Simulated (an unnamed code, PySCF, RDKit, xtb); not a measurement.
**CH5F2MoNO2: which of the isomers drawn lies lowest?**

A sample of isomers of CH5F2MoNO2 is drawn. Aim: find which of them has the lowest free energy at 298.15 K, then its properties. The sample is small against all isomers, and the most stable one of this formula need not be in it. One structure proposed beforehand is put among the starts (marked given), to see whether the search confirms or beats it.

Plan: many cheap relaxations first (GFN2-xTB), then density-functional screening, relaxation at PBE0-D4/def2-SVP, vibrations (at GFN2-xTB) and a final energy. The numbers are computed, not measured.

3 further runs of the same task are left out: 3 set aside as unsound or not needed.

### 1 Candidates

Isomers were drawn by moving bonds and hydrogen atoms under normal valences; this is a sample, not all of them. O–O, O–halogen and N–halogen bonds and N–N–N chains are not drawn. That gives 1 candidate.

```csv
label,SMILES,spin
c614,C[N]=[Mo]([OH])([OH])([F])[F],singlet
```

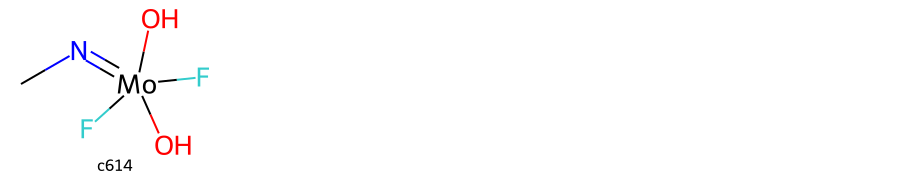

Structural formulas of the candidates.

Candidates are built by distance geometry, with a force field where one applies, in up to four conformers (letters a to d). 5 more come from a given structure, shaken or with two atoms exchanged.

### 2 Search with GFN2-xTB

All 9 starts are relaxed the same way. One of them, c746 (given structure with two atoms exchanged), in full:

File start.xyz:

```xyz
12
c746
C      0.513300    -0.952400     1.605200
F     -1.106000    -0.860800    -1.749800
F      2.023800    -0.394200    -1.036800
Mo     0.149100     0.462400    -1.093800
N      0.896800    -0.855900     0.226700
O     -1.592900     0.962100     0.205900
O     -0.600000     2.660000    -1.401200
H     -0.389400    -1.553000     1.659600
H      1.273100    -1.204600     2.324100
H      0.102200     0.125800     1.857100
H     -1.262900    -1.823600    -1.475500
H      0.069900     3.378900    -1.087400
```

On the command line:

```console
$ xtb start.xyz --gfn 2 --opt --uhf 2
```

Log, shortened:

```text
* xtb version 6.7.1
[...]
          :  # basis functions                  39          :
[...]
          :  # electrons                        46          :
[...]
          :  Hamiltonian                  GFN2-xTB          :
[...]
          :  net charge                          0          :
          :  unpaired electrons                  2          :
[...]
   *** convergence criteria satisfied after 25 iterations ***
[...]
   *** GEOMETRY OPTIMIZATION CONVERGED AFTER 78 ITERATIONS ***
[...]
   *** convergence criteria satisfied after 3 iterations ***
[...]
         ::                     SUMMARY                     ::
         :::::::::::::::::::::::::::::::::::::::::::::::::::::
         :: total energy             -27.312775644395 Eh    ::
         :: gradient norm              0.000831342809 Eh/a0 ::
         :: HOMO-LUMO gap              2.822945737664 eV    ::
         ::.................................................::
         :: SCC energy               -27.455040739710 Eh    ::
         :: -> isotropic ES            0.147073048139 Eh    ::
         :: -> anisotropic ES         -0.003370198563 Eh    ::
         :: -> anisotropic XC          0.006694259195 Eh    ::
         :: -> dispersion             -0.007582525989 Eh    ::
         :: repulsion energy           0.142265095315 Eh    ::
         :: add. restraining           0.000000000000 Eh    ::
         :: total charge              -0.000000000000 e     ::
         :::::::::::::::::::::::::::::::::::::::::::::::::::::
[...]
        24        1.0000           -0.3750088             -10.2045 (HOMO)
        25                         -0.2712674              -7.3816 (LUMO)
[...]
     #   Z          covCN         q      C6AA      α(0)
     1   6 C        3.704    -0.030    21.259     6.592
     2   9 F        0.726    -0.491    14.727     4.532
     3   9 F        0.736    -0.371    13.173     4.286
     4  42 Mo       3.228     1.033   340.489    44.396
     5   7 N        1.766    -0.266    27.712     7.794
     6   8 O        1.033    -0.553    24.878     6.692
     7   8 O        1.609    -0.494    22.784     6.442
     8   1 H        0.921     0.193     1.133     1.665
     9   1 H        0.923     0.106     1.732     2.058
    10   1 H        0.923     0.096     1.825     2.113
    11   1 H        0.955     0.437     0.414     1.006
    12   1 H        0.806     0.339     0.615     1.232
[...]
     #   Z sym  total        # sym  WBO       # sym  WBO       # sym  WBO
 ---------------------------------------------------------------------------
     1   6 C    3.975 --     5 N    1.232    10 H    0.923     9 H    0.915
                             8 H    0.801
     2   9 F    0.815 --    11 H    0.569
     3   9 F    1.115 --     4 Mo   0.983
     4  42 Mo   5.879 --     6 O    1.762     5 N    1.556     7 O    1.269
                             3 F    0.983
     5   7 N    3.142 --     4 Mo   1.556     1 C    1.232     6 O    0.101
     6   8 O    2.295 --     4 Mo   1.762    11 H    0.211     5 N    0.101
     7   8 O    2.280 --     4 Mo   1.269    12 H    0.845
     8   1 H    0.953 --     1 C    0.801
     9   1 H    0.985 --     1 C    0.915
    10   1 H    0.990 --     1 C    0.923
    11   1 H    0.809 --     2 F    0.569     6 O    0.211
[...]
molecular dipole:
                 x           y           z       tot (Debye)
 q only:       -0.127       0.493       0.896
   full:       -0.033       1.360       0.557       3.736
molecular quadrupole (traceless):
[...]
          | TOTAL ENERGY              -27.312775644395 Eh   |
          | GRADIENT NORM               0.000831342809 Eh/α |
          | HOMO-LUMO GAP               2.822945737664 eV   |
           -------------------------------------------------
[...]
```

### 3 What the search left

9 of the 9 relaxations converged; 3 ended on a minimum already found. 6 distinct structures remain:

```csv
label,start,SMILES after,spin,energy (kcal/mol),note
c614d,drawn,C[N]=[Mo]([OH])([OH])([F])[F],singlet,0.0,
c789,altered,[OH][MoH]1([OH])([F])([F])[CH][NH]1 ‡,singlet,13.2,
c614b,drawn,C[N]=[Mo]([OH])([OH])([F])[F],singlet,13.5,
c270,altered,[CH3][N]1[O][Mo]1([OH])[F].[FH] ‡,singlet,72.8,loosely bound
c746,altered,[CH3][N][Mo]([O])([OH])[F].[FH] ‡,triplet,87.6,fell apart
c419,altered,[NH3][C][Mo]([OH])([OH])([F])[F] ‡,singlet,92.4,
```

‡ marks the bonded skeleton alone, with all bonds drawn single: no Lewis structure was assigned that passes a check against the bond lengths.

GFN2-xTB has no spin polarisation, so it can't rank spin states and is rough for open shells.

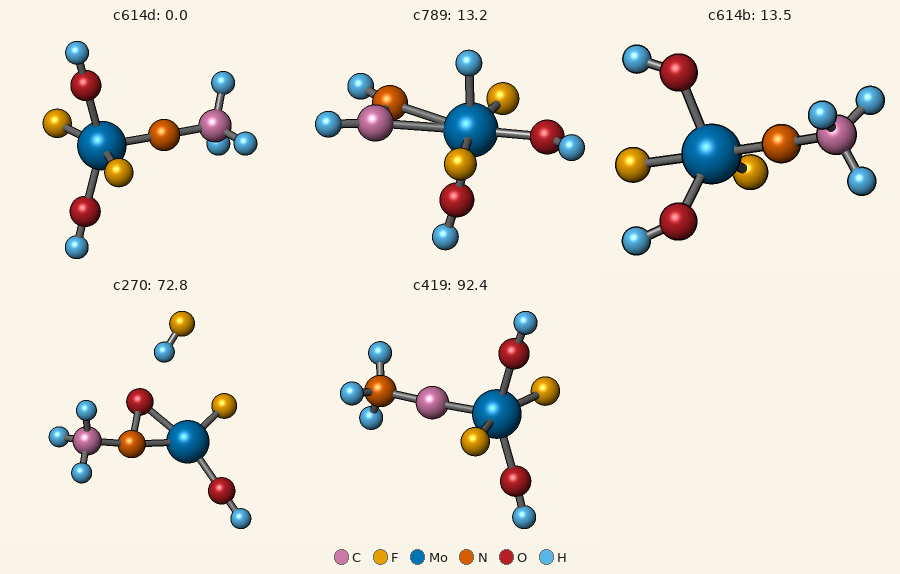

The 5 lowest minima that did not fall apart, with their GFN2-xTB energies in kcal/mol.

### 4 Single points on the low minima

A choice of the minima (the low ones first, few conformers of a pattern, up to a cap) and the lowest that fell apart get a single point at r2SCAN-D4/def2-SVP on the tight-binding geometry, and one at HF/STO-3G for comparison. The lowest singlets are also tried as triplets at the same geometry (label ending in t). The first, c614d:

File input.yaml:

```yaml
crystal:
  periodic: [false, false, false]
  atoms:
    - {symbol: C, position_ang: [-0.429945, -1.166985, 2.208506]}
    - {symbol: F, position_ang: [-0.189170, 0.207468, -1.500788]}
    - {symbol: F, position_ang: [-1.210286, 2.535245, 1.071353]}
    - {symbol: Mo, position_ang: [-0.671706, 1.093107, 0.047772]}
    - {symbol: N, position_ang: [-0.548356, -0.156940, 1.233911]}
    - {symbol: O, position_ang: [-2.336219, 1.001046, -0.530299]}
    - {symbol: O, position_ang: [0.923944, 1.841132, 0.004500]}
    - {symbol: H, position_ang: [0.620186, -1.431515, 2.375090]}
    - {symbol: H, position_ang: [-0.853081, -0.816482, 3.155434]}
    - {symbol: H, position_ang: [-0.975349, -2.065622, 1.900927]}
    - {symbol: H, position_ang: [-3.244665, 0.940734, -0.831710]}
    - {symbol: H, position_ang: [1.792891, 2.247061, -0.022253]}
basis:
  gaussian: {orbitals: def2-SVP}
hamiltonian: {xc: {name: r2SCAN}, dispersion: d4}
scf: {lower_state_search: off}
output: {orbitals: {seedname: orbitals}}
```

On the command line:

```console
$ dft run input.yaml --threads 2 --pin off --max-ram 6090MiB --events-out events.jsonl --progress --plain --runs-dir runs
```

Log, shortened:

```text
Warning: RAYON_NUM_THREADS=2 ignored (pool sized by the plan → 2); use --threads N
Functional definition: r2SCAN
  name "r2SCAN"
[...]
1505 factors; their error is unknown
[...]
mean field -13982.32150608 eV, -513.8408377904 hartree, gradient 4.8e-6 eV, S^2 0.000000; 0 other end points of the search recorded, 0 dependent functions left out
reference -13982.32153257 eV, -513.8408387638 hartree; 33, 33 occupied and 107, 107 virtual orbitals, 1505 factors
Total energy: -13982.39390666 eV, -513.8434984628 hartree
Checks for a lower state left out: stability, starts, cluster_reference, orbital_swaps, neighbouring_geometries, increment
```

It took 1.9 s on 2 threads of Intel Xeon 6975P-C (Granite Rapids), shared host; peak memory 0.2 GiB.

Relative energies in kcal/mol, each column from its lowest structure that stays in one piece:

```csv
label,SMILES,spin,GFN2-xTB,HF/STO-3G,r2SCAN-D4/def2-SVP
c614b,C[N]=[Mo]([OH])([OH])([F])[F],singlet,13.5,0.0,0.0
c614d,C[N]=[Mo]([OH])([OH])([F])[F],singlet,0.0,10.3,12.5
c614bt,C[N]=[Mo]([OH])([OH])([F])[F],triplet,–,–,80.8
c789,[OH][MoH]1([OH])([F])([F])[CH][NH]1 ‡,singlet,13.2,99.5,86.4
c746,[CH3][N][Mo]([O])([OH])[F].[FH] ‡,triplet,87.6,94.1,93.0
c270,[CH3][N]1[O][Mo]1([OH])[F].[FH] ‡,singlet,72.8,92.6,130.4
c789t,[OH][MoH]1([OH])([F])([F])[CH][NH]1 ‡,triplet,–,–,150.2
```

‡ marks the bonded skeleton alone, with all bonds drawn single: no Lewis structure was assigned that passes a check against the bond lengths.

### 5 Third filter: density-functional geometries

3 candidates are relaxed at PBE0-D4/def2-SVP (chosen among the lowest in one piece, with other spins of them). The first, c614d:

Edit input.yaml of step 4 so:

```diff
@@ -16,5 +16,10 @@
 basis:
-  gaussian: {orbitals: def2-SVP}
-hamiltonian: {xc: {name: r2SCAN}, dispersion: d4}
-scf: {lower_state_search: off}
-output: {orbitals: {seedname: orbitals}}
+  gaussian:
+    orbitals: def2-SVP
+hamiltonian:
+  xc: pbe0
+  dispersion: d4
+scf:
+  lower_state_search: "off"
+relax:
+  f_tol: 0.006
```

On the command line:

```console
$ dft run input.yaml --threads 2 --pin off --max-ram 6090MiB --events-out events.jsonl --progress --plain --runs-dir runs
```

Log, shortened:

```text
Warning: RAYON_NUM_THREADS=2 ignored (pool sized by the plan → 2); use --threads N
[...]
Functional definition: PBE0
  name "PBE0"
[...]
1531 factors; integrals over basis functions are off by at most 3.0e-4 eV
[...]
mean field -13973.54646292 eV, -513.5183609022 hartree, gradient 3.6e-6 eV, S^2 0.000000; 0 other end points of the search recorded, 0 dependent functions left out
[...]
reference -13973.54651955 eV, -513.5183629834 hartree; 33, 33 occupied and 107, 107 virtual orbitals, 1531 factors
relax step   1: F+E_penalty+E_count = -13973.78688922 eV  Δ(F+E_penalty+E_count) = +0.000e0 eV  max|allowed force component| = 3.363e0 eV/Å  Δτ_max = 0.0000 Å  (19 SCF iters, accepted)
[...]
relax step   9: F+E_penalty+E_count = -13974.30842468 eV  Δ(F+E_penalty+E_count) = -2.531e-3 eV  max|allowed force component| = 1.185e-1 eV/Å  Δτ_max = 0.0220 Å  (24 SCF iters, accepted)
[...]
Atom 3 at    -0.577278     0.869506    -0.144969 Å, force    -0.001599    -0.003186     0.000618 eV/Å
Atom 4 at    -0.473040    -0.291269     1.072449 Å, force     0.000398     0.000805     0.000174 eV/Å
Atom 5 at    -2.347573     0.959082    -0.753042 Å, force     0.001977    -0.000453    -0.000711 eV/Å
Atom 6 at     1.004808     1.873672    -0.168028 Å, force    -0.000164     0.003546     0.002937 eV/Å
Atom 7 at     0.603521    -1.553111     2.317002 Å, force    -0.002081     0.000747    -0.000311 eV/Å
Atom 8 at    -0.735575    -0.645181     3.085898 Å, force     0.000843    -0.001233    -0.002001 eV/Å
Atom 9 at    -1.097854    -2.031482     2.011029 Å, force     0.001185     0.001811     0.000303 eV/Å
Atom 10 at    -3.053781     1.399081    -0.265900 Å, force    -0.000181     0.000245     0.000500 eV/Å
Atom 11 at     1.203533     2.563218     0.476072 Å, force    -0.000454    -0.002956    -0.002708 eV/Å
Dipole moment:    -0.084310    -0.188757     0.775439 e Å
Checks for a lower state left out: stability, starts, cluster_reference, orbital_swaps, neighbouring_geometries, increment
```

Run time: 95 s. Hardware: 2 threads of Intel Xeon 6975P-C (Granite Rapids), shared host; peak memory 0.38 GiB.

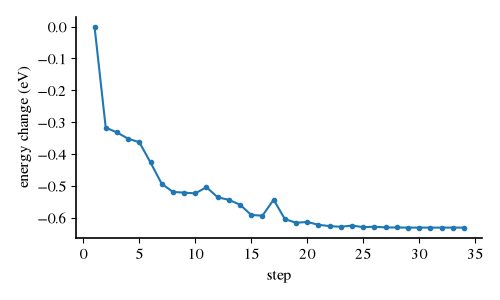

Energy along the run, all evaluated steps.

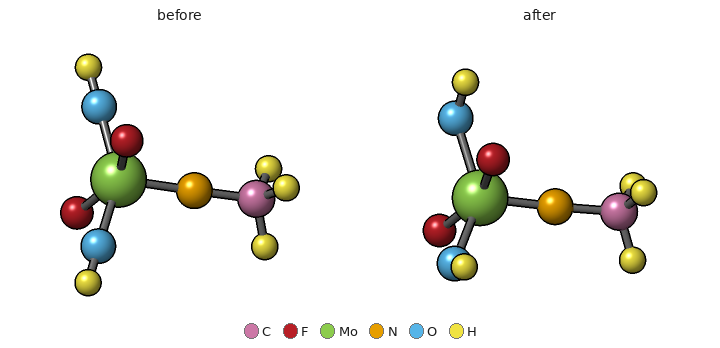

Before and after, at one scale.

After the run. Bond lengths: F2–Mo4 1.853 Å, F3–Mo4 1.914 Å, C1–N5 1.410 Å, Mo4–N5 1.685 Å, Mo4–O6 1.874 Å, Mo4–O7 1.874 Å, C1–H8 1.103 Å, C1–H9 1.104 Å, C1–H10 1.103 Å, O6–H11 0.964 Å, O7–H12 0.964 Å. Some angles: F2–Mo4–F3 159.9°, F2–Mo4–N5 104.1°, F2–Mo4–O6 91.0°, F2–Mo4–O7 91.0°, F3–Mo4–N5 95.9°, F3–Mo4–O6 82.4°, F3–Mo4–O7 82.4°, N5–Mo4–O6 109.0°, N5–Mo4–O7 109.0°, O6–Mo4–O7 140.2°.

### 6 Ranking at PBE0-D4/def2-SVP

```csv
label,spin,r2SCAN-D4/def2-SVP (kcal/mol),"PBE0-D4/def2-SVP, relaxed (kcal/mol)",time
c614b,singlet,0.0,0.0,61 s
c614d,singlet,12.5,4.9,95 s
c614bt,triplet,80.8,52.2,3 min
```

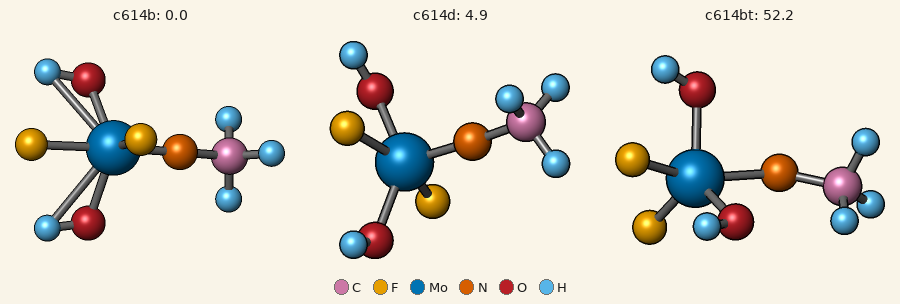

The relaxed structures, with energies at PBE0-D4/def2-SVP in kcal/mol.

### 7 Vibrations and thermal terms

The lowest few in one piece go on as finalists. In this search the thermal terms come from GFN2-xTB at its own nearest minimum. The first, c614d:

File start.xyz:

```xyz
12
c614d
C     -0.421811    -1.174913     2.169885
F     -0.062674    -0.035000    -1.677878
F     -1.164031     2.294646     0.989926
Mo    -0.577278     0.869506    -0.144969
N     -0.473040    -0.291269     1.072449
O     -2.347573     0.959082    -0.753042
O      1.004808     1.873672    -0.168028
H      0.603521    -1.553111     2.317002
H     -0.735575    -0.645181     3.085898
H     -1.097854    -2.031482     2.011029
H     -3.053781     1.399081    -0.265900
H      1.203533     2.563218     0.476072
```

On the command line:

```console
$ xtb start.xyz --gfn 2 --ohess tight
```

Log, shortened:

```text
* xtb version 6.7.1
[...]
          :  # basis functions                  39          :
[...]
          :  # electrons                        46          :
[...]
          :  Hamiltonian                  GFN2-xTB          :
[...]
          :  net charge                          0          :
          :  unpaired electrons                  0          :
[...]
   *** convergence criteria satisfied after 15 iterations ***
[...]
   *** GEOMETRY OPTIMIZATION CONVERGED AFTER 19 ITERATIONS ***
[...]
   *** convergence criteria satisfied after 3 iterations ***
[...]
         ::                     SUMMARY                     ::
         :::::::::::::::::::::::::::::::::::::::::::::::::::::
         :: total energy             -27.452446056617 Eh    ::
         :: gradient norm              0.000368318249 Eh/a0 ::
         :: HOMO-LUMO gap              3.421069137298 eV    ::
         ::.................................................::
         :: SCC energy               -27.607402115671 Eh    ::
         :: -> isotropic ES            0.152438216571 Eh    ::
         :: -> anisotropic ES          0.004084862780 Eh    ::
         :: -> anisotropic XC          0.007317460933 Eh    ::
         :: -> dispersion             -0.008036186569 Eh    ::
         :: repulsion energy           0.154956059054 Eh    ::
         :: add. restraining           0.000000000000 Eh    ::
         :: total charge              -0.000000000000 e     ::
         :::::::::::::::::::::::::::::::::::::::::::::::::::::
[...]
        23        2.0000           -0.3753680             -10.2143 (HOMO)
        24                         -0.2496461              -6.7932 (LUMO)
[...]
molecular dipole:
                 x           y           z       tot (Debye)
 q only:        0.055      -0.525       0.510
   full:       -0.032       0.241      -0.193       0.789
molecular quadrupole (traceless):
[...]
          | TOTAL ENERGY              -27.452446056617 Eh   |
          | TOTAL ENTHALPY            -27.371966168103 Eh   |
          | TOTAL FREE ENERGY         -27.420022358311 Eh   |
          | GRADIENT NORM               0.000368335504 Eh/α |
[...]
```

### 8 Zero-point energy and free-energy terms

As xtb prints them, at 298.15 K, with its own treatment of low modes:

```csv
label,SMILES,spin,lowest mode (cm⁻¹),zero-point (kcal/mol),G − E (kcal/mol)
c614b,[CH3][N][Mo]([OH])([OH])([F])[F] ‡,singlet,57,43.6,21.1
c614d,C[N]=[Mo]([OH])([OH])([F])[F],singlet,14i,43.0,20.3
c614bt,[CH3][N][Mo]([OH])([OH])([F])[F] ‡,triplet,70i,41.7,19.2
```

‡ marks the bonded skeleton alone, with all bonds drawn single: no Lewis structure was assigned that passes a check against the bond lengths.

c614d, c614bt keep an imaginary mode, so the thermal terms were not taken at a true minimum.

### 9 Energies at the top level

Single points at CCSD(T)/def2-SVP on the refined geometries decide the order.

c614b, CCSD(T)/def2-SVP:

File input.yaml:

```yaml
crystal:
  periodic: [false, false, false]
  atoms:
    - {symbol: C, position_ang: [-0.074411, 0.900534, 1.588871]}
    - {symbol: F, position_ang: [-1.037261, 1.752284, -3.278426]}
    - {symbol: F, position_ang: [-1.681572, 3.259238, -1.180378]}
    - {symbol: Mo, position_ang: [-0.791345, 1.654577, -1.338397]}
    - {symbol: N, position_ang: [-0.445228, 1.329628, 0.303895]}
    - {symbol: O, position_ang: [-1.783623, 0.086887, -1.558722]}
    - {symbol: O, position_ang: [1.010145, 1.663493, -1.833983]}
    - {symbol: H, position_ang: [-0.530958, -0.080682, 1.807211]}
    - {symbol: H, position_ang: [-0.407130, 1.624637, 2.351807]}
    - {symbol: H, position_ang: [1.022988, 0.797186, 1.651716]}
    - {symbol: H, position_ang: [-2.017841, 0.036403, -2.501590]}
    - {symbol: H, position_ang: [1.031463, 1.757159, -2.802063]}
basis:
  gaussian:
    orbitals: def2-SVP
correlation:
  method: ccsd_t
  frozen_orbitals: {C: 1, F: 1, H: 0, O: 1, Mo: 0, "N": 1}
```

On the command line:

```console
$ dft run input.yaml --threads 2 --pin off --max-ram 6090MiB --events-out events.jsonl --progress --plain --runs-dir runs
```

Log, shortened:

```text
Warning: RAYON_NUM_THREADS=2 ignored (pool sized by the plan → 2); use --threads N
Functional definition: HF
  name "HF"
[...]
1385 factors; integrals over basis functions are off by at most 1.4e-3 eV
[...]
mean field -13906.59238266 eV, -511.0578438358 hartree, gradient 2.1e-6 eV, S^2 0.000000; 0 other end points of the search recorded, 0 dependent functions left out; unrestricted orbitals would lower it
[...]
6 core orbitals not correlated: weight in the atoms' cores, before any rotation towards them, 1.000 or more for the frozen orbitals, at most 0.000 for the correlated occupied ones
reference -13906.59238266 eV, -511.0578438358 hartree; 27, 27 occupied and 107, 107 virtual orbitals, 1385 factors
second order -41.72851842 eV of doubles, -0.00000000 eV of singles
cycle   1  -38.07087767 eV  change     3.7e0 eV  update   3.1e-1
[...]
cycle  13  -40.46263678 eV  change   -6.5e-5 eV  update   1.1e-5
perturbative correction -1.70619150 eV, -0.0627013810 hartree
Total energy: -13948.76121094 eV, -512.6075196920 hartree
```

Run time: 36 s. Hardware: 2 threads of Intel Xeon 6975P-C (Granite Rapids), shared host; peak memory 1.5 GiB.

### 10 c614b at MP2/def2-TZVPP

Edit input.yaml of step 9 so:

```diff
@@ -17,5 +17,5 @@
   gaussian:
-    orbitals: def2-SVP
+    orbitals: def2-TZVPP
 correlation:
-  method: ccsd_t
+  method: mp2
   frozen_orbitals: {C: 1, F: 1, H: 0, O: 1, Mo: 0, "N": 1}
```

On the command line:

```console
$ dft run input.yaml --threads 2 --pin off --max-ram 6090MiB --events-out events.jsonl --progress --plain --runs-dir runs
```

Log:

```text
Warning: RAYON_NUM_THREADS=2 ignored (pool sized by the plan → 2); use --threads N
[... 2 set-up lines as earlier in the session ...]
  exchange = exact_x
  correlation = 0
1995 factors; integrals over basis functions are off by at most 1.2e-3 eV
mean field evaluation 1: about -13908.7920 eV, gradient 8.8e1 eV
mean field evaluation 2: about -13909.1836 eV, gradient 8.8e1 eV
mean field evaluation 4: about -13922.0101 eV, gradient 1.8e1 eV
mean field evaluation 8: about -13922.6484 eV, gradient 1.6e0 eV
mean field evaluation 16: about -13922.6576 eV, gradient 1.4e-6 eV
mean field -13922.65761576 eV, -511.6482302628 hartree, gradient 1.6e-6 eV, S^2 0.000000; 0 other end points of the search recorded, 0 dependent functions left out; unrestricted orbitals would lower it
6 core orbitals not correlated: weight in the atoms' cores, before any rotation towards them, 1.000 or more for the frozen orbitals, at most 0.000 for the correlated occupied ones
reference -13922.65761576 eV, -511.6482302628 hartree; 27, 27 occupied and 279, 279 virtual orbitals, 1995 factors
second order -54.54516884 eV of doubles, -0.00000000 eV of singles
Total energy: -13977.20278460 eV, -513.6527282458 hartree
```

Wall time 14 s (2 threads of Intel Xeon 6975P-C (Granite Rapids), shared host); peak memory 1 GiB.

[end of part 1 of 2]
